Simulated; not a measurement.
**Run report: Si$_{16}$O$_{3}$, geometry relaxation (part 1 of 3)**

System: Si$_{16}$O$_{3}$ (slab, 19 atoms in the cell).
Method: DFT PBE+D3(BJ), scalar-relativistic, plane waves, PAW, no spin polarisation.

The structure derives from an entry of the Crystallography Open Database. The input holds or restrains some coordinates. It belongs to a series of runs on one base structure; here: 1 O3 a cell, donor, over a top Si site. Figures and captions count atoms from 1; the log counts them from 0 in places.

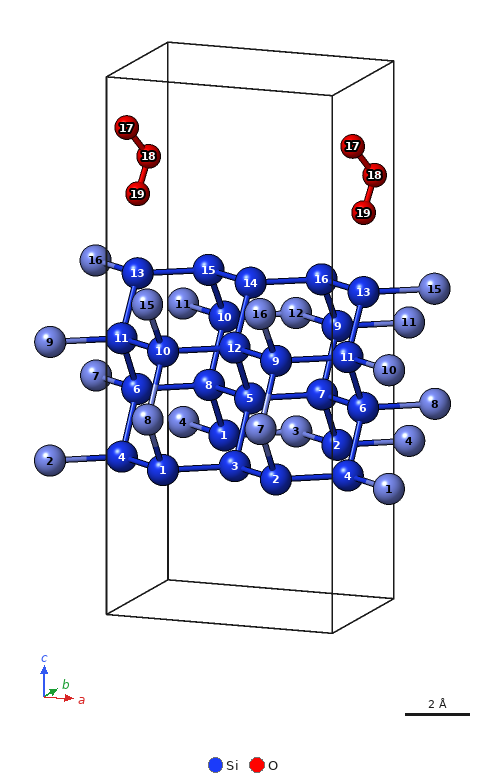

The input geometry (ball-and-stick view of the cell of the calculation, with the vacuum cut short, seen slightly off an axis; neighbours outside the cell are drawn fainter; atoms are numbered from 1 in the order of the input). Near neighbours in the crystal (not all of them lie inside the picture): Si has 3 Si at 2.30 to 2.35 Å; Si has 4 Si at 2.30 to 2.37 Å; O has 1 O at 1.23 to 1.36 Å; O has 2 O at 1.23 to 1.36 Å.

## The input
```yaml
crystal:
  lattice:
    - [7.6671877208, 0.0, 0.0]
    - [0.0, 5.42152043, 0.0]
    - [0.0, 0.0, 25.9560907906]
  atoms:
    - { symbol: Si, position: [0.25, 0.0, 0.3082128224] }
    - { symbol: Si, position: [0.75, 0.0, 0.3082128224] }
    - { symbol: Si, position: [0.5, 0.25, 0.3082128224] }
    - { symbol: Si, position: [0.0, 0.25, 0.3082128224] }
    - { symbol: Si, position: [0.5, 0.5, 0.3820604964] }
    - { symbol: Si, position: [0.0, 0.5, 0.3820604964] }
    - { symbol: Si, position: [0.75, 0.75, 0.3820604964] }
    - { symbol: Si, position: [0.25, 0.75, 0.3820604964] }
    - { symbol: Si, position: [0.75, 0.0036677789, 0.4563998503] }
    - { symbol: Si, position: [0.25, 0.0036677789, 0.4563998503] }
    - { symbol: Si, position: [0.0, 0.2463322211, 0.4563998503] }
    - { symbol: Si, position: [0.5, 0.2463322211, 0.4563998503] }
    - { symbol: Si, position: [0.0, 0.5080634466, 0.526272243] }
    - { symbol: Si, position: [0.5, 0.5080634466, 0.526272243] }
    - { symbol: Si, position: [0.25, 0.7419365534, 0.526272243] }
    - { symbol: Si, position: [0.75, 0.7419365534, 0.526272243] }
    - { symbol: O, position: [-0.0302110067, 0.4406909665, 0.710649006] }
    - { symbol: O, position: [0.0302110067, 0.5754359266, 0.6702153363] }
    - { symbol: O, position: [0.0, 0.5080634466, 0.6256708782] }
basis:
  ecutwfc: 420
kpoints:
  mp_grid: { grid: [2, 3, 1] }
hamiltonian:
  xc: pbe
  dispersion: d3bj
scf:
  occupations: { method: gaussian, width: 0.05 }
output:
  forces: true
  eigenvalues: true
  write_density: true
  write_potential: true
  elf: true
  volumetric_format: npy
relax:
  adjacent_minimum: "off"
  f_tol: 0.04
  max_steps: 100
  constraints: [{ sites: [0, 1, 2, 3, 4, 5, 6, 7] }]
efield:
  axis: 3
  dipole_correction: true
  ramp_width: 0.04
```

Machine: 2 threads of AMD EPYC (Zen 3), 176 GiB of memory available, shared host.

Launch command:
```bash
dft run input.yaml --threads 2 --pin off --max-ram 5120MiB --backend cpu --events-out ev --progress --plain --runs-dir out
```

## The program's output
```
Engine: dft, x86_64-unknown-linux-gnu
Pseudopotentials: kind: paw
Pseudopotential: Si, paw, valence charge 4, recommended cutoff 420 eV (normal), Si.paw
Pseudopotential: O, paw, valence charge 6, recommended cutoff 420 eV (normal), O.paw
Functional definition: PBE
  parameter kappa = 0.804
  parameter beta = 0.06672455060314922
  exchange = pbe_x(kappa = kappa, mu = beta*pi^2/3)
  correlation = pbe_c(beta = beta)
Crystal: 19 atoms, lattice volume = 1078.938 Å³
Basis set: ecut = 420 eV, 21045 PW (Γ), exchange–correlation on 108×80×360 points (8 copies of the dense FFT grid, shifted against one another)
Bands: 60, of which v1, the nominal top of the filled ones, is band 41 counted from 1 (40 counted from 0)
Symmetry: 1 space group operations
Space group: P1 (ITA 1), of the structure as read, at distance tolerance 1.0e-4 Å
k-points: 4 of 6 (time reversal used)
Non-local potential: Si, projectors of the file, l = 0: 2, l = 1: 2, l = 2: 2
Non-local potential: O, projectors of the file, l = 0: 2, l = 1: 2, l = 2: 1
PAW form: soft (Blöchl's): semilocal exchange-correlation on the pseudo side does not see the compensation charge
PAW one-centre angular grid: Si, 110 points (default); XC on 64 Gauss nodes
PAW one-centre angular grid: O, 110 points (default); XC on 64 Gauss nodes
Initial density: superposition of atomic densities (neutral atoms: chi_scale 0, normalization atom), corrected by the library's trained network
Initial wavefunctions: pseudopotential atomic-orbital guess
Functional: x = pbe(κ = 0.804, μ = 0.2195149727645171), c = pbe(β = 0.06672455060314922)
SCF iter   1: F=—  HF=-11861.738274 eV  |F-HF|=—  |Δ(HF+E_count)|=         —  Δρ=7.16e-3  dr2=1.03e0  ethr=1.77e-3  p=-0.305 e·Å  D=-5.12e-2 V/Å  ΔV_dip=1.33 eV  dr2_dipole=9.12e-3  V_vac-E_F(+/−)=6.13/4.80 eV  ⟨swp⟩=8.0  Hψ=1308  notcnv=0  defer=18
efield: sawtooth ramp at fractional position 0.9894 (placed from the atoms, in the widest stretch of the axis that holds none; the zero of the levels goes with the place), width 0.0400; the density the first Hamiltonian is built on has a dipole p = -0.305 e·Å; the dipole correction subtracts the counter field D = -5.12e-2 V/Å, which shifts the + side's vacuum level by +1.33 eV against the − side's; the planar-averaged density in the ramp window peaks in size at 2.9e-6 e/Å³
preconditioner: auto → LDOS  [insulator: Δε(μ)=0.054 eV  Ē_g=7.609 eV  σ=0.050 eV  W_gap=0.55  n_scr=108 (ndim 8)  ℏωp=10.0 eV  f_vac=0.572  D(μ)=15.64/eV (n_scr^D=80)  ε∞_Penn≈2.7  β→1.0]
SCF iter   2: F=—  HF=-11861.558507 eV  |F-HF|=—  |Δ(HF+E_count)|=   1.80e-1  Δρ=5.13e-3  dr2=3.51e-1  ethr=1.26e-3  p=-0.311 e·Å  D=-5.22e-2 V/Å  ΔV_dip=1.35 eV  dr2_dipole=1.11e-2  V_vac-E_F(+/−)=6.18/4.82 eV  ⟨swp⟩=2.0  Hψ=317  notcnv=0  defer=41
SCF iter   3: F=—  HF=-11861.592614 eV  |F-HF|=—  |Δ(HF+E_count)|=   3.41e-2  Δρ=3.00e-3  dr2=1.24e-1  ethr=4.28e-4  p=-0.337 e·Å  D=-5.65e-2 V/Å  ΔV_dip=1.47 eV  dr2_dipole=6.29e-3  V_vac-E_F(+/−)=6.27/4.80 eV  ⟨swp⟩=2.0  Hψ=202  notcnv=0  defer=54
SCF iter   4: F=—  HF=-11861.616042 eV  |F-HF|=—  |Δ(HF+E_count)|=   2.34e-2  Δρ=2.05e-3  dr2=6.76e-2  ethr=1.51e-4  p=-0.340 e·Å  D=-5.70e-2 V/Å  ΔV_dip=1.48 eV  dr2_dipole=1.84e-2  V_vac-E_F(+/−)=6.29/4.81 eV  ⟨swp⟩=1.0  Hψ=186  notcnv=0  defer=54
SCF iter   5: F=—  HF=-11861.622438 eV  |F-HF|=—  |Δ(HF+E_count)|=   6.40e-3  Δρ=1.00e-3  dr2=1.33e-2  ethr=8.24e-5  p=-0.350 e·Å  D=-5.87e-2 V/Å  ΔV_dip=1.52 eV  dr2_dipole=3.11e-3  V_vac-E_F(+/−)=6.33/4.80 eV  ⟨swp⟩=1.0  Hψ=186  notcnv=0  defer=54
SCF iter   6: F=—  HF=-11861.625479 eV  |F-HF|=—  |Δ(HF+E_count)|=   3.04e-3  Δρ=5.16e-4  dr2=2.39e-3  ethr=1.62e-5  p=-0.353 e·Å  D=-5.92e-2 V/Å  ΔV_dip=1.54 eV  dr2_dipole=2.10e-4  V_vac-E_F(+/−)=6.34/4.80 eV  ⟨swp⟩=2.0  Hψ=244  notcnv=0  defer=53
SCF iter   7: F=—  HF=-11861.626528 eV  |F-HF|=—  |Δ(HF+E_count)|=   1.05e-3  Δρ=4.06e-4  dr2=1.61e-3  ethr=2.92e-6  p=-0.353 e·Å  D=-5.92e-2 V/Å  ΔV_dip=1.54 eV  dr2_dipole=3.39e-5  V_vac-E_F(+/−)=6.34/4.80 eV  ⟨swp⟩=1.2  Hψ=208  notcnv=0  defer=53
SCF iter   8: F=—  HF=-11861.626608 eV  |F-HF|=—  |Δ(HF+E_count)|=   7.95e-5  Δρ=2.89e-4  dr2=8.93e-4  ethr=1.97e-6  p=-0.353 e·Å  D=-5.92e-2 V/Å  ΔV_dip=1.54 eV  dr2_dipole=1.05e-4  V_vac-E_F(+/−)=6.34/4.80 eV  ⟨swp⟩=2.0  Hψ=200  notcnv=0  defer=53
SCF iter   9: F=—  HF=-11861.627022 eV  |F-HF|=—  |Δ(HF+E_count)|=   4.14e-4  Δρ=1.10e-4  dr2=1.88e-4  ethr=1.09e-6  p=-0.353 e·Å  D=-5.92e-2 V/Å  ΔV_dip=1.54 eV  dr2_dipole=2.59e-5  V_vac-E_F(+/−)=6.34/4.80 eV  ⟨swp⟩=2.2  Hψ=261  notcnv=0  defer=53
SCF iter  10: F=-11861.627092 eV  HF=-11861.627101 eV  |F-HF|=9.38e-6  |Δ(HF+E_count)|=   7.99e-5  Δρ=2.98e-5  dr2=1.87e-5  ethr=4.88e-8  p=-0.353 e·Å  D=-5.93e-2 V/Å  ΔV_dip=1.54 eV  dr2_dipole=2.58e-6  V_vac-E_F(+/−)=6.34/4.80 eV  ⟨swp⟩=25.8  Hψ=3007  notcnv=0
SCF 1 converged in 10 iterations: F = -11861.627092 eV  dr2 = 1.87e-5
  greatest PAW one-centre occupation: 0.885 electrons in one spin orbital (limit 2), on the O atom at site 16 (counted from 0), in its partial waves of l = 0
relax step   1: F+E_penalty+E_count = -11861.62709201 eV  Δ(F+E_penalty+E_count) = +0.000e0 eV  max|allowed force component| = 4.012e0 eV/Å  Δτ_max = 0.0000 Å  (10 SCF iters, dr2 threshold 4.00e-5 eV, accepted)
Initial density: handed on by an earlier stage of this run
Initial wavefunctions: those handed on with the density
SCF iter   1: F=—  HF=-11862.116713 eV  |F-HF|=—  |Δ(HF+E_count)|=         —  Δρ=1.60e-2  dr2=5.81e0  ethr=3.10e-3  p=-0.353 e·Å  D=-5.93e-2 V/Å  ΔV_dip=1.54 eV  dr2_dipole=2.32e0  V_vac-E_F(+/−)=6.43/4.90 eV  ⟨swp⟩=4.0  Hψ=744  notcnv=0  defer=2
efield: sawtooth ramp at fractional position 0.9894 (handed on by an earlier solve), width 0.0400; the density the first Hamiltonian is built on has a dipole p = -0.353 e·Å; the dipole correction subtracts the counter field D = -5.93e-2 V/Å, which shifts the + side's vacuum level by +1.54 eV against the − side's; the planar-averaged density in the ramp window peaks in size at 3.7e-7 e/Å³
preconditioner: auto → LDOS  [insulator: Δε(μ)=0.086 eV  Ē_g=7.570 eV  σ=0.050 eV  W_gap=0.54  n_scr=108 (ndim 8)  ℏωp=10.0 eV  f_vac=0.573  D(μ)=10.23/eV (n_scr^D=38)  ε∞_Penn≈2.7  β→1.0]
SCF iter   2: F=—  HF=-11861.794397 eV  |F-HF|=—  |Δ(HF+E_count)|=   3.22e-1  Δρ=9.32e-3  dr2=1.48e0  ethr=3.10e-3  p=-0.417 e·Å  D=-7.00e-2 V/Å  ΔV_dip=1.82 eV  dr2_dipole=6.29e-1  V_vac-E_F(+/−)=6.58/4.76 eV  ⟨swp⟩=2.0  Hψ=451  notcnv=0  defer=18
SCF iter   3: F=—  HF=-11861.873933 eV  |F-HF|=—  |Δ(HF+E_count)|=   7.95e-2  Δρ=2.96e-3  dr2=2.30e-1  ethr=1.81e-3  p=-0.396 e·Å  D=-6.64e-2 V/Å  ΔV_dip=1.72 eV  dr2_dipole=8.68e-2  V_vac-E_F(+/−)=6.51/4.79 eV  ⟨swp⟩=2.0  Hψ=201  notcnv=0  defer=28
SCF iter   4: F=—  HF=-11861.880579 eV  |F-HF|=—  |Δ(HF+E_count)|=   6.65e-3  Δρ=1.23e-3  dr2=3.64e-2  ethr=2.81e-4  p=-0.391 e·Å  D=-6.55e-2 V/Å  ΔV_dip=1.70 eV  dr2_dipole=1.26e-2  V_vac-E_F(+/−)=6.50/4.80 eV  ⟨swp⟩=2.0  Hψ=197  notcnv=0  defer=54
SCF iter   5: F=—  HF=-11861.879137 eV  |F-HF|=—  |Δ(HF+E_count)|=   1.44e-3  Δρ=5.98e-4  dr2=7.28e-3  ethr=4.43e-5  p=-0.386 e·Å  D=-6.48e-2 V/Å  ΔV_dip=1.68 eV  dr2_dipole=2.76e-3  V_vac-E_F(+/−)=6.49/4.80 eV  ⟨swp⟩=2.0  Hψ=281  notcnv=0  defer=41
SCF iter   6: F=—  HF=-11861.881040 eV  |F-HF|=—  |Δ(HF+E_count)|=   1.90e-3  Δρ=1.44e-4  dr2=4.59e-4  ethr=8.88e-6  p=-0.388 e·Å  D=-6.50e-2 V/Å  ΔV_dip=1.69 eV  dr2_dipole=1.63e-4  V_vac-E_F(+/−)=6.49/4.80 eV  ⟨swp⟩=2.0  Hψ=260  notcnv=0  defer=41
SCF iter   7: F=—  HF=-11861.881326 eV  |F-HF|=—  |Δ(HF+E_count)|=   2.86e-4  Δρ=6.88e-5  dr2=4.94e-5  ethr=5.60e-7  p=-0.389 e·Å  D=-6.52e-2 V/Å  ΔV_dip=1.69 eV  dr2_dipole=9.89e-6  V_vac-E_F(+/−)=6.49/4.80 eV  ⟨swp⟩=1.8  Hψ=294  notcnv=0  defer=41
SCF iter   8: F=-11861.881400 eV  HF=-11861.881386 eV  |F-HF|=1.41e-5  |Δ(HF+E_count)|=   6.03e-5  Δρ=3.68e-5  dr2=1.30e-5  ethr=6.02e-8  p=-0.389 e·Å  D=-6.52e-2 V/Å  ΔV_dip=1.69 eV  dr2_dipole=6.49e-7  V_vac-E_F(+/−)=6.49/4.80 eV  ⟨swp⟩=24.0  Hψ=2640  notcnv=0
SCF 2 converged in 8 iterations: F = -11861.881400 eV  dr2 = 1.30e-5
[... from here on the iterations of each SCF are left out, up to the last one ...]
relax step   2: F+E_penalty+E_count = -11861.88140000 eV  Δ(F+E_penalty+E_count) = -2.543e-1 eV  max|allowed force component| = 1.658e0 eV/Å  Δτ_max = 0.1948 Å  (8 SCF iters, dr2 threshold 1.00e-4 eV, accepted)
[... from here on the SCF iterations and repeated set-up lines of each step are left out, up to the last step ...]
SCF 3 converged in 9 iterations: F = -11862.007709 eV  dr2 = 6.84e-6
relax step   3: F+E_penalty+E_count = -11862.00770903 eV  Δ(F+E_penalty+E_count) = -1.263e-1 eV  max|allowed force component| = 1.464e0 eV/Å  Δτ_max = 0.2000 Å  (9 SCF iters, dr2 threshold 1.00e-4 eV, accepted)
SCF 4 converged in 10 iterations: F = -11862.221919 eV  dr2 = 3.04e-6
relax step   4: F+E_penalty+E_count = -11862.22191923 eV  Δ(F+E_penalty+E_count) = -2.142e-1 eV  max|allowed force component| = 1.324e0 eV/Å  Δτ_max = 0.1953 Å  (10 SCF iters, dr2 threshold 1.00e-4 eV, accepted)
SCF 5 converged in 10 iterations: F = -11862.528925 eV  dr2 = 3.92e-5
relax step   5: F+E_penalty+E_count = -11862.52892468 eV  Δ(F+E_penalty+E_count) = -3.070e-1 eV  max|allowed force component| = 1.787e0 eV/Å  Δτ_max = 0.1947 Å  (10 SCF iters, dr2 threshold 1.00e-4 eV, accepted)
SCF 6 converged in 9 iterations: F = -11862.918461 eV  dr2 = 7.68e-5
relax step   6: F+E_penalty+E_count = -11862.91846133 eV  Δ(F+E_penalty+E_count) = -3.895e-1 eV  max|allowed force component| = 2.564e0 eV/Å  Δτ_max = 0.1947 Å  (9 SCF iters, dr2 threshold 1.00e-4 eV, accepted)
SCF 7 converged in 10 iterations: F = -11863.343338 eV  dr2 = 7.20e-5
relax step   7: F+E_penalty+E_count = -11863.34333798 eV  Δ(F+E_penalty+E_count) = -4.249e-1 eV  max|allowed force component| = 2.614e0 eV/Å  Δτ_max = 0.1933 Å  (10 SCF iters, dr2 threshold 1.00e-4 eV, accepted)
SCF 8 converged in 11 iterations: F = -11863.807428 eV  dr2 = 6.27e-5
relax step   8: F+E_penalty+E_count = -11863.80742784 eV  Δ(F+E_penalty+E_count) = -4.641e-1 eV  max|allowed force component| = 2.278e0 eV/Å  Δτ_max = 0.1944 Å  (11 SCF iters, dr2 threshold 1.00e-4 eV, accepted)
SCF 9 converged in 9 iterations: F = -11864.115911 eV  dr2 = 9.48e-5
relax step   9: F+E_penalty+E_count = -11864.11591139 eV  Δ(F+E_penalty+E_count) = -3.085e-1 eV  max|allowed force component| = 1.697e0 eV/Å  Δτ_max = 0.1947 Å  (9 SCF iters, dr2 threshold 1.00e-4 eV, accepted)
SCF 10 converged in 12 iterations: F = -11864.303251 eV  dr2 = 3.74e-5
relax step  10: F+E_penalty+E_count = -11864.30325064 eV  Δ(F+E_penalty+E_count) = -1.873e-1 eV  max|allowed force component| = 8.064e-1 eV/Å  Δτ_max = 0.1949 Å  (12 SCF iters, dr2 threshold 1.00e-4 eV, accepted)
SCF 11 converged in 8 iterations: F = -11864.392399 eV  dr2 = 2.44e-5
relax step  11: F+E_penalty+E_count = -11864.39239851 eV  Δ(F+E_penalty+E_count) = -8.915e-2 eV  max|allowed force component| = 8.454e-1 eV/Å  Δτ_max = 0.1995 Å  (8 SCF iters, dr2 threshold 1.00e-4 eV, accepted)
SCF 12 converged in 14 iterations: F = -11864.488960 eV  dr2 = 4.38e-5
relax step  12: F+E_penalty+E_count = -11864.48895990 eV  Δ(F+E_penalty+E_count) = -9.656e-2 eV  max|allowed force component| = 5.694e-1 eV/Å  Δτ_max = 0.2000 Å  (14 SCF iters, dr2 threshold 1.00e-4 eV, accepted)
SCF 13 converged in 13 iterations: F = -11864.577367 eV  dr2 = 2.04e-5
relax step  13: F+E_penalty+E_count = -11864.57736699 eV  Δ(F+E_penalty+E_count) = -8.841e-2 eV  max|allowed force component| = 3.826e-1 eV/Å  Δτ_max = 0.2000 Å  (13 SCF iters, dr2 threshold 1.00e-4 eV, accepted)
SCF 14 converged in 14 iterations: F = -11864.641786 eV  dr2 = 3.72e-5
relax step  14: F+E_penalty+E_count = -11864.64178640 eV  Δ(F+E_penalty+E_count) = -6.442e-2 eV  max|allowed force component| = 2.237e-1 eV/Å  Δτ_max = 0.1946 Å  (14 SCF iters, dr2 threshold 6.61e-5 eV, accepted)
SCF 15 converged in 14 iterations: F = -11864.671242 eV  dr2 = 7.40e-6
relax step  15: F+E_penalty+E_count = -11864.67124190 eV  Δ(F+E_penalty+E_count) = -2.946e-2 eV  max|allowed force component| = 1.198e-1 eV/Å  Δτ_max = 0.2000 Å  (14 SCF iters, dr2 threshold 1.71e-5 eV, accepted)
SCF 16 converged in 13 iterations: F = -11864.679487 eV  dr2 = 1.76e-6
relax step  16: F+E_penalty+E_count = -11864.67948741 eV  Δ(F+E_penalty+E_count) = -8.246e-3 eV  max|allowed force component| = 2.287e-1 eV/Å  Δτ_max = 0.1948 Å  (13 SCF iters, dr2 threshold 4.12e-6 eV, accepted)
SCF 17 converged in 12 iterations: F = -11864.690191 eV  dr2 = 8.25e-7
relax step  17: F+E_penalty+E_count = -11864.69019062 eV  Δ(F+E_penalty+E_count) = -1.070e-2 eV  max|allowed force component| = 9.005e-2 eV/Å  Δτ_max = 0.0858 Å  (12 SCF iters, dr2 threshold 1.50e-5 eV, accepted)
SCF 18 converged in 18 iterations: F = -11864.690776 eV  dr2 = 1.29e-9
relax step  18: F+E_penalty+E_count = -11864.69077625 eV  Δ(F+E_penalty+E_count) = -5.856e-4 eV  max|allowed force component| = 2.607e-1 eV/Å  Δτ_max = 0.2000 Å  (18 SCF iters, accepted)
SCF 19 converged in 12 iterations: F = -11864.699714 eV  dr2 = 7.24e-6
relax step  19: F+E_penalty+E_count = -11864.69971427 eV  Δ(F+E_penalty+E_count) = -8.938e-3 eV  max|allowed force component| = 1.307e-1 eV/Å  Δτ_max = 0.1194 Å  (12 SCF iters, dr2 threshold 1.05e-5 eV, accepted)
SCF 20 converged in 14 iterations: F = -11864.706888 eV  dr2 = 6.13e-7
relax step  20: F+E_penalty+E_count = -11864.70688764 eV  Δ(F+E_penalty+E_count) = -7.173e-3 eV  max|allowed force component| = 1.172e-1 eV/Å  Δτ_max = 0.1953 Å  (14 SCF iters, dr2 threshold 4.29e-6 eV, accepted)
SCF 21 converged in 12 iterations: F = -11864.712547 eV  dr2 = 2.97e-6
relax step  21: F+E_penalty+E_count = -11864.71254741 eV  Δ(F+E_penalty+E_count) = -5.660e-3 eV  max|allowed force component| = 1.951e-1 eV/Å  Δτ_max = 0.1964 Å  (12 SCF iters, dr2 threshold 3.45e-6 eV, accepted)
SCF 22 converged in 11 iterations: F = -11864.720801 eV  dr2 = 1.99e-5
relax step  22: F+E_penalty+E_count = -11864.72080083 eV  Δ(F+E_penalty+E_count) = -8.253e-3 eV  max|allowed force component| = 1.830e-1 eV/Å  Δτ_max = 0.1976 Å  (11 SCF iters, dr2 threshold 3.06e-5 eV, accepted)
SCF 23 converged in 11 iterations: F = -11864.735803 eV  dr2 = 1.45e-5
relax step  23: F+E_penalty+E_count = -11864.73580348 eV  Δ(F+E_penalty+E_count) = -1.500e-2 eV  max|allowed force component| = 1.846e-1 eV/Å  Δτ_max = 0.1950 Å  (11 SCF iters, dr2 threshold 2.94e-5 eV, accepted)
SCF 24 converged in 13 iterations: F = -11864.770715 eV  dr2 = 1.64e-5
```

Cost: the PBE+D3(BJ) relaxation behind this (19 atoms in its input) took 22 min of wall time on 2 threads of AMD EPYC 7R43 (Zen 3). The machine was shared with other jobs. The program was a development build.
